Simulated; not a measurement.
## C2H4F2: frequency calculation

System: C2H4F2.
Method: PBE/def2-SVP, RKS.

The geometry was optimised with PBE/def2-SVP. Figures and captions count atoms from 1; the log counts them from 0 in places.

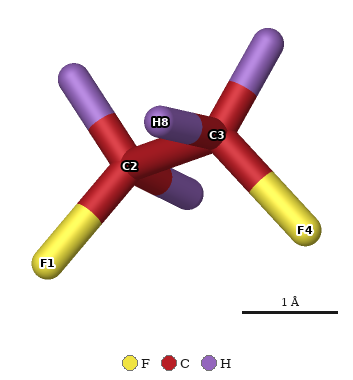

Fig. 1: The structure as given in the input (stick view, seen at a tilt; atoms are numbered from 1 in the order of the input). Bond lengths as drawn: C–C 1.51 Å, C–F 1.38 Å and C–H 1.11 to 1.12 Å.

**Input file**
```yaml
crystal:
  periodic: [false, false, false]
  atoms:
    - {symbol: F, position_ang: [-1.328440, 0.782620, 0.882263]}
    - {symbol: C, position_ang: [-0.127427, 0.718506, 0.199871]}
    - {symbol: C, position_ang: [0.210443, -0.702266, -0.187018]}
    - {symbol: F, position_ang: [-0.627316, -1.165275, -1.185008]}
    - {symbol: H, position_ang: [-0.195242, 1.350631, -0.714528]}
    - {symbol: H, position_ang: [0.685618, 1.120891, 0.848363]}
    - {symbol: H, position_ang: [1.265443, -0.739160, -0.546340]}
    - {symbol: H, position_ang: [0.116931, -1.365955, 0.702408]}
basis:
  gaussian:
    orbitals: def2-SVP
hamiltonian:
  xc: {name: PBE}
phonons:
  temperatures:
    t_min: 298.15
    t_max: 298.15
    t_step: 1
```

Hardware: 1 thread of INTEL XEON PLATINUM @ 2.10GHz (Emerald Rapids), 24 GiB of memory available, shared host.

Launched with:
```bash
dft run job.yaml --threads 1 --pin off --max-ram 3480MiB --events-out events.jsonl --progress --plain --runs-dir runs
```

**What the program printed**
```
Functional definition: PBE
  name "PBE"
  parameter kappa = 0.804
  parameter beta = 0.06672455060314922
  exchange = pbe_x(kappa = kappa, mu = beta*pi^2/3)
  correlation = pbe_c(beta = beta)
844 factors; their error is unknown
mean field evaluation 1: about -7555.1272 eV, gradient 3.9e1 eV
mean field evaluation 2: about -7553.2755 eV, gradient 4.7e1 eV
mean field evaluation 4: about -7558.6780 eV, gradient 2.1e0 eV
mean field evaluation 8: about -7558.6348 eV, gradient 4.6e-2 eV
mean field -7558.63483683 eV, -277.7747068269 hartree, gradient 2.8e-5 eV, S^2 0.000000; 0 other end points of the search recorded, 0 dependent functions left out
the calculation of the forces begins
reference -7558.63485822 eV, -277.7747076127 hartree; 17, 17 occupied and 59, 59 virtual orbitals, 844 factors
these checks for a lower state are left out or cut short: stability, starts, cluster_reference, orbital_swaps, neighbouring_geometries, increment
844 factors; their error is unknown
mean field evaluation 16: about -7558.6845 eV, gradient 2.8e-1 eV
mean field -7558.63474958 eV, -277.7747036205 hartree, gradient 2.1e-6 eV, S^2 0.000000; 0 other end points of the search recorded, 0 dependent functions left out
[... from here on the field's lines of each further geometry are left out, up to the last ...]
the calculation of the forces begins
reference -7558.63481434 eV, -277.7747060004 hartree; 17, 17 occupied and 59, 59 virtual orbitals, 844 factors
these checks for a lower state are left out or cut short: stability, starts, cluster_reference, orbital_swaps, neighbouring_geometries, increment
844 factors; their error is unknown
mean field evaluation 160: about -7558.6348 eV, gradient 1.2e-5 eV
mean field -7558.63479312 eV, -277.7747052204 hartree, gradient 1.0e-6 eV, S^2 0.000000; 0 other end points of the search recorded, 0 dependent functions left out
the calculation of the forces begins
reference -7558.63481450 eV, -277.7747060061 hartree; 17, 17 occupied and 59, 59 virtual orbitals, 844 factors
Total energy: -7558.63485822 eV, -277.7747076127 hartree
Atom 0 at    -1.328440     0.782620     0.882263 Å, force    -0.000098     0.000086     0.000002 eV/Å
Atom 1 at    -0.127427     0.718506     0.199871 Å, force     0.000212    -0.000060    -0.000003 eV/Å
Atom 2 at     0.210443    -0.702266    -0.187018 Å, force     0.000164     0.000134     0.000062 eV/Å
Atom 3 at    -0.627316    -1.165275    -1.185008 Å, force    -0.000054    -0.000116    -0.000026 eV/Å
Atom 4 at    -0.195242     1.350631    -0.714528 Å, force    -0.000048     0.000140     0.000021 eV/Å
Atom 5 at     0.685618     1.120891     0.848363 Å, force    -0.000092    -0.000010    -0.000050 eV/Å
Atom 6 at     1.265443    -0.739160    -0.546340 Å, force    -0.000099    -0.000027     0.000021 eV/Å
Atom 7 at     0.116931    -1.365955     0.702408 Å, force     0.000015    -0.000146    -0.000026 eV/Å
Dipole moment:     0.468213     0.091608     0.072479 e Å
Vibrations: 152.79 316.45 479.89 858.59 884.29 1081.37 1091.83 1112.62 1218.92 1261.67 1349.41 1387.94 1418.80 1426.68 2942.03 2952.29 3001.56 3014.07 cm⁻¹, zero-point energy 1.608769 eV
```

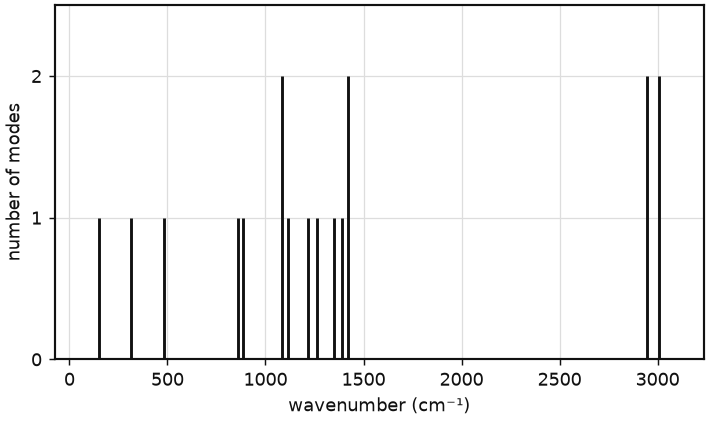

Fig. 2: Harmonic vibrational wavenumbers from the force constants; neighbouring modes closer than 13 cm⁻¹ are counted in one stick. 18 modes from 153 to 3014 cm⁻¹, none imaginary.

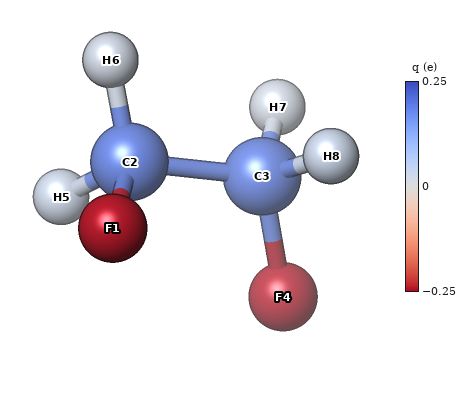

Fig. 3: Mulliken charges, as the colour of each atom (ball-and-stick view, seen at a tilt; atoms are numbered from 1 in the order of the input). By element: F −0.24, C +0.19 and H +0.02 to +0.03 e.

**Results in brief**

```json
{"quantity": "outcome", "value": "converged"}
{"quantity": "total energy", "value": "−277.774708 hartree"}
{"quantity": "basis functions", "value": "76"}
{"quantity": "largest force", "value": "0.000 eV/Å"}
{"quantity": "zero-point energy", "value": "0.059121 hartree"}
{"quantity": "dipole moment", "value": "2.32 D"}
{"quantity": "wavenumbers, lowest and highest", "value": "153 and 3014 cm⁻¹"}
{"quantity": "wall time", "value": "15 s"}
{"quantity": "peak memory", "value": "0.12 GiB"}
```
